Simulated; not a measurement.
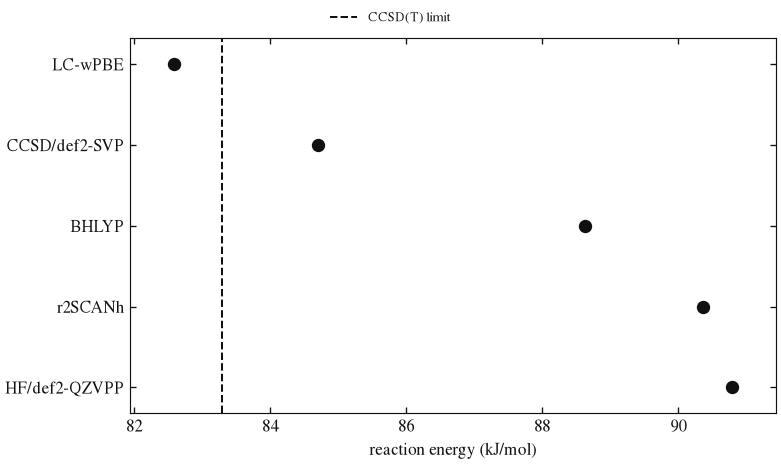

Electronic reaction energy of CH₅FSSn (F[CH2][SnH2][SH]) + CH₄ (C) → C₂H₇FSn ([CH3][SnH2][CH2]F) + H₂S (S) (SMILES in brackets) at several levels (functionals in def2-TZVPP unless a basis is named), isolated molecules at PBE0-D4 triple-zeta geometries, minima by their frequencies, no zero-point or thermal terms. The line is frozen-core CCSD(T) at the basis limit (MP2 extrapolated from triple and quadruple zeta, plus CCSD(T) less MP2 in a smaller set). The distance of CCSD/def2-SVP to the limit includes basis error. Core potentials past Kr. The limit lies 4.0 kJ/mol from CCSD(T)/def2-TZVPP, so the line itself is uncertain by a part of that.

### What range do the values span, the line included?

From 82.6 kJ/mol (LC-wPBE) to 90.8 kJ/mol (HF/def2-QZVPP).

### Give the values.

| level | kJ/mol | less CCSD(T) limit |
| --- | --- | --- |
| LC-wPBE | 82.6 | −0.7 |
| CCSD/def2-SVP | 84.7 | 1.4 |
| BHLYP | 88.6 | 5.3 |
| r2SCANh | 90.4 | 7.1 |
| HF/def2-QZVPP | 90.8 | 7.5 |
| CCSD(T) limit | 83.3 | 0.0 |

Caveats: outer-core shells are correlated without core-valence functions, which makes the correlated values less sure; spin-orbit coupling is left out, and with Sn it can shift these values; one conformer of each flexible molecule.
